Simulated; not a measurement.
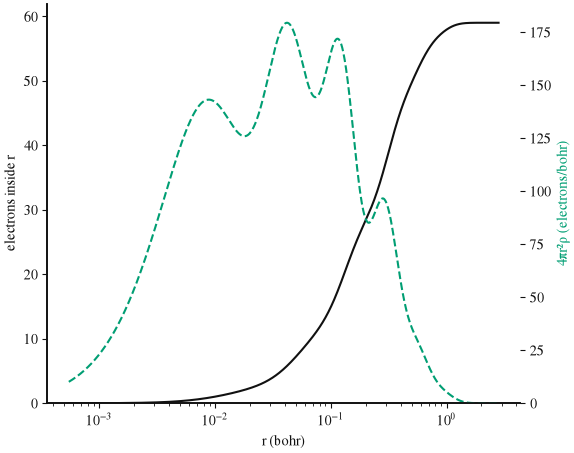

System: U³³⁺ (Z = 92, 59 electrons), configuration [Xe] 4f3 6s2 (4f5/2: 3). Computed with the in-house radial solver: Dirac Kohn-Sham, PBE, spin-unpolarised, spherical densities, finite nucleus.

```
Z 92
configuration [Xe] 4f3 6s2
relativity Dirac
functional pbe,pbe
spin unpolarised
j_filling energy
nucleus finite rms 5.8571 fm
c 137.035999084
```

The plot shows the number of electrons inside radius r (solid) and the radial density 4πr²ρ (dashed).

Question: Describe it and give its main numbers.

Answer: The count levels off at 59 electrons. Half of them lie within 0.213 bohr, 90 % within 0.612 bohr and 99 % within 1.11 bohr. The radial density has minima at 0.0179, 0.0737 and 0.212 bohr, where the count stands at 2.1, 10.9 and 29.4; these part the shells that the density resolves.

Cost: the run behind this took 0.14 s of wall time on one thread (processor not recorded).
